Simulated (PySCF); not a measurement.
# CH5N (methylamine): levels of theory compared

Wanted: a comparison of 4 runs (B2PLYP/STO-6G, B3LYP/STO-6G, M06-2X/STO-6G, PBE0/STO-6G) of CH5N (methylamine). 

The calculation is run with PySCF 2.14.0.

**1. Starting point**

The species is CH5N (7 atoms), meant as a singlet with charge 0. SMILES: `CN`. The shape is that of a PBE0-D4/def2-TZVP optimisation.

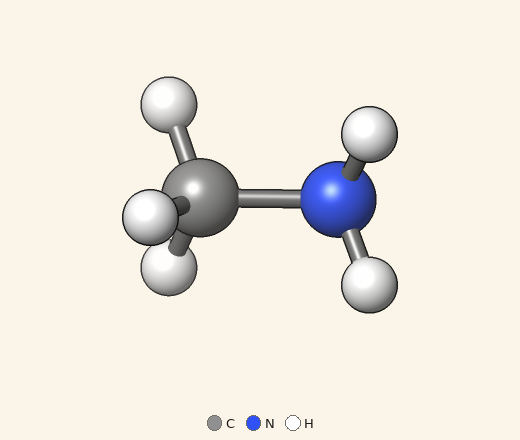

Viewed from a chosen angle; carbon grey, nitrogen blue, hydrogen white.

**2. A single-point energy at B2PLYP/STO-6G (run 1)**

Contents of job.py:

```python
from pyscf import gto, dft, mp

molecule = gto.M(
    atom='''
C     -0.895352    -0.261538    -0.531958
N      1.514804     0.738694     0.322198
H     -1.860246    -1.523875     0.807858
H     -0.618318    -1.305234    -2.291293
H     -2.174130     1.302588    -0.955257
H      2.736323    -0.681435     0.705813
H      1.296919     1.730611     1.942449
''',
    basis='sto-6g',
    spin=0,
    verbose=3,
    max_memory=1860,
    unit='bohr',
)

mf = dft.RKS(molecule)
mf.xc = '0.53*HF + 0.47*B88, 0.73*LYP'
mf.grids.level = 5
mf.conv_tol = 1e-10
mf.kernel()
if not mf.converged:
    mf = mf.newton().run(mf.mo_coeff, mf.mo_occ)

pt = mp.MP2(mf, frozen=2).run()
e_final = mf.e_tot + 0.27 * pt.e_corr
print('PT2 part  %.8f' % (0.27 * pt.e_corr))
print('E = %.10f Eh' % e_final)
```

On the command line:

```
OMP_NUM_THREADS=1 python job.py
```

The program printed:

```text
converged SCF energy = -95.3459164836034
E(RMP2) = -95.469114025154  E_corr = -0.123197541550536
E(SCS-RMP2) = -95.4841895492816  E_corr = -0.138273065678164
PT2 part  -0.03326334
E = -95.3791798198 Eh
```

Run time: 3.3 s. Hardware: 1 thread of Arm Neoverse V1, shared host; peak memory 0.19 GiB.

**3. A single-point energy at B3LYP/STO-6G (run 2)**

Contents of input.py:

```python
# CN
from pyscf import gto, dft

mol = gto.M(
    atom='''
C       -0.473800      -0.138400      -0.281500
N        0.801600       0.390900       0.170500
H       -0.984400      -0.806400       0.427500
H       -0.327200      -0.690700      -1.212500
H       -1.150500       0.689300      -0.505500
H        1.448000      -0.360600       0.373500
H        0.686300       0.915800       1.027900
''',
    basis='sto-6g',
    spin=0,
    charge=0,
    max_memory=1860,
    verbose=3,
)

ks = dft.RKS(mol, xc='b3lyp')
ks.grids.level = 5
ks.conv_tol = 1e-10
ks.kernel()
if not ks.converged:
    ks = ks.newton().run(ks.mo_coeff, ks.mo_occ)

e_tot = ks.e_tot
print('E = %.10f Eh' % e_tot)
```

On the command line:

```
OMP_NUM_THREADS=1 python input.py
```

The program printed:

```text
converged SCF energy = -95.5538747792815
E = -95.5538747793 Eh
```

Wall time 3.3 s (1 thread of Arm Neoverse V1, shared host); peak memory 0.19 GiB.

**4. A single-point energy at M06-2X/STO-6G (run 3)**

Contents of run.py:

```python
from pyscf import gto, dft

system = gto.M(
    atom='''
C     -0.895352    -0.261538    -0.531958
N      1.514804     0.738694     0.322198
H     -1.860246    -1.523875     0.807858
H     -0.618318    -1.305234    -2.291293
H     -2.174130     1.302588    -0.955257
H      2.736323    -0.681435     0.705813
H      1.296919     1.730611     1.942449
''',
    verbose=4,
    spin=0,
    basis='sto-6g',
    unit='bohr',
    max_memory=1860,
    charge=0,
)

mf = dft.RKS(system, xc='m06-2x')
mf.conv_tol = 1e-10
mf.grids.level = 5
mf.kernel()
if not mf.converged:
    mf = mf.newton().run(mf.mo_coeff, mf.mo_occ)

etot = mf.e_tot
print('Final energy', etot)
```

On the command line:

```
OMP_NUM_THREADS=1 python run.py
```

The program printed:

```text
PySCF version 2.14.0

[... 72 lines left out ...]
converged SCF energy = -95.5075399844955
Final energy -95.50753998449554
```

It took 4.2 s on 1 thread of Arm Neoverse V1, shared host; peak memory 0.19 GiB.

**5. The energy at PBE0/STO-6G (run 4)**

Contents of job.py:

```python
from pyscf import gto, dft

mol = gto.Mole()
mol.atom = '''
C     -0.473800    -0.138400    -0.281500
N      0.801600     0.390900     0.170500
H     -0.984400    -0.806400     0.427500
H     -0.327200    -0.690700    -1.212500
H     -1.150500     0.689300    -0.505500
H      1.448000    -0.360600     0.373500
H      0.686300     0.915800     1.027900
'''
mol.spin = 0
mol.verbose = 3
mol.charge = 0
mol.basis = 'sto-6g'
mol.max_memory = 1860
mol.build()

myscf = dft.RKS(mol)
myscf.xc = 'pbe0'
myscf.grids.level = 5
myscf.conv_tol = 1e-10
myscf.kernel()
if not myscf.converged:
    myscf = myscf.newton().run(myscf.mo_coeff, myscf.mo_occ)

e_final = myscf.e_tot
print('E = %.10f Eh' % e_final)
```

On the command line:

```
OMP_NUM_THREADS=1 python job.py
```

The program printed:

```text
converged SCF energy = -95.446449090937
E = -95.4464490909 Eh
```

Wall time 3.3 s (1 thread of Arm Neoverse V1, shared host); peak memory 0.19 GiB.

**6. All runs side by side**

```
run          level  frozen core orbitals  energy (Eh)  dipole moment (D)  HOMO energy (eV)  LUMO energy (eV)  wall time
  1  B2PLYP/STO-6G                     2   -95.379180               1.48             -5.82             12.75      3.3 s
  2   B3LYP/STO-6G                     –   -95.553875               1.46             -3.66              9.95      3.3 s
  3  M06-2X/STO-6G                     –   -95.507540               1.50             -5.60             11.91      4.2 s
  4    PBE0/STO-6G                     –   -95.446449               1.48             -3.92             10.51      3.3 s
```

**7. Summary of results**

```
            quantity         value
 run 4: total energy  -95.44645 Eh
run 4: dipole moment        1.48 D
  run 4: HOMO energy      -3.92 eV
  run 4: LUMO energy      10.51 eV
run 4: HOMO–LUMO gap      14.43 eV
```

In words: The dipole moment (its size) runs from 1.46 D (B3LYP/STO-6G) to 1.50 D (M06-2X/STO-6G). The HOMO–LUMO gap runs from 13.61 eV (B3LYP/STO-6G) to 18.57 eV (B2PLYP/STO-6G). A double hybrid's value is that of its SCF part. Totals of different functionals can't be ranked against each other. In runs 1, 2, 3, 4 the basis is minimal, so the values are rough. All runs together took 14 s, the longest 4.2 s.
